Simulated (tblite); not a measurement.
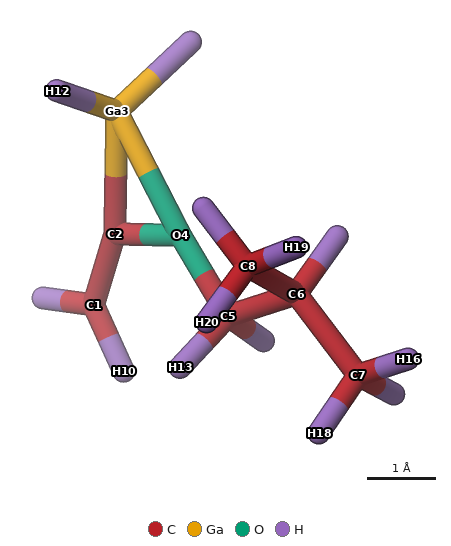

The input geometry (stick view, seen at a tilt; atoms are numbered from 1 in the order of the input). Sticks mark near contacts. Bond lengths as drawn: C–C 1.32 to 1.53 Å, C–Ga 1.98 Å, C–H 1.08 to 1.10 Å, C–O 1.42 to 1.43 Å, Ga–H 1.56 Å and Ga–O 2.07 Å.

## Frequency calculation of C$_{6}$H$_{13}$GaO

C$_{6}$H$_{13}$GaO, computed with GFN2-xTB harmonic vibrations, gas phase (tblite 0.8.0).

It belongs to a series of runs on one base structure; here: H on C replaced by iPr.

**Input file**
```
{"job": {"kind": "ir", "xc": "GFN2-xTB", "basis": "xTB"}, "charge": 0, "multiplicity": 1}
C      2.709935    -1.234778    -1.020294
C      2.414876    -0.148387    -0.327559
Ga     2.545649     1.589494     0.610836
O      1.102301     0.185750     0.116536
C     -0.010442    -0.647245    -0.177042
C     -1.250310    -0.052752     0.492997
C     -2.426248    -1.017100     0.367535
C     -1.589296     1.305069    -0.116993
H      3.729655    -1.412759    -1.315733
H      1.989853    -1.983020    -1.321080
H      2.646044     1.622475     2.163928
H      2.286776     2.909146    -0.177011
H     -0.149556    -0.698682    -1.264203
H      0.183611    -1.655706     0.209415
H     -1.010124     0.089406     1.553657
H     -3.299823    -0.609045     0.868905
H     -2.188484    -1.978020     0.817792
H     -2.675186    -1.178128    -0.679166
H     -2.440145     1.748704     0.393924
H     -1.837023     1.197028    -1.171134
H     -0.740985     1.985493    -0.025779
```

The first line tells a small driver script what to run in tblite; the rest is the geometry in Å.

Machine: 1 CPU thread, shared host.

Command:
```bash
OMP_NUM_THREADS=1 python <driver script> task.json out
```

**Output**
```
mode    cm-1     km/mol
  1      37.9      0.04
  2      56.3      0.08
  3      78.0      1.28
  4     125.5      0.64
  5     168.3      1.67
  6     183.0      6.14
  7     207.0      0.32
  8     238.7      1.28
  9     255.1      6.13
 10     297.6      8.42
 11     338.8     18.88
 12     376.9     22.24
 13     425.5     72.16
 14     435.6    110.15
 15     440.9     99.89
 16     455.0     16.50
 17     592.9      3.05
 18     693.5    349.55
 19     703.7      7.57
 20     852.6     36.32
 21     861.6     63.52
 22     895.6     63.03
 23     932.6      1.70
 24     951.1      2.18
 25     975.8      3.18
 26     997.8      7.95
 27    1021.6     20.71
 28    1071.6     93.20
 29    1150.5      1.81
 30    1159.9      0.25
 31    1185.8      8.44
 32    1223.3      4.78
 33    1287.5      3.29
 34    1330.0      3.53
 35    1340.5      1.46
 36    1396.5      3.30
 37    1407.2      5.85
 38    1420.3      4.23
 39    1474.1      1.94
 40    1489.0      0.38
 41    1494.2      1.36
 42    1501.1      3.41
 43    1503.0      5.36
 44    1645.2    176.60
 45    1676.5    699.64
 46    1684.6     47.81
 47    2900.6     28.28
 48    2916.0     17.07
 49    2925.9     54.72
 50    2987.3     50.05
 51    3028.5      6.76
 52    3034.7     64.31
 53    3037.4     19.26
 54    3042.6     23.11
 55    3047.6     64.14
 56    3049.0     37.37
 57    3119.7     16.31
```

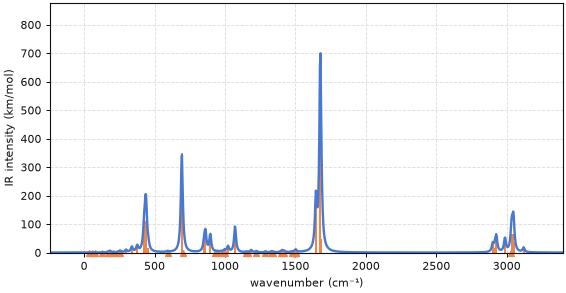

Harmonic infrared spectrum, unscaled: sticks (degenerate modes added up, dark ones marked on the axis) with a Lorentzian envelope of 16 cm⁻¹ full width, scaled to the tallest stick. 57 modes from 38 to 3120 cm⁻¹, none imaginary. The strongest line is at 1676 cm⁻¹ (700 km/mol).

**Results in brief**

```tsv
quantity	value
outcome	converged
total energy	−671.7834 eV
zero-point energy	104.5430 kcal/mol
wall time	1.5 s
peak memory	0.18 GiB
```

Hardware used: one thread of Arm Neoverse N1. The machine was shared with other jobs.
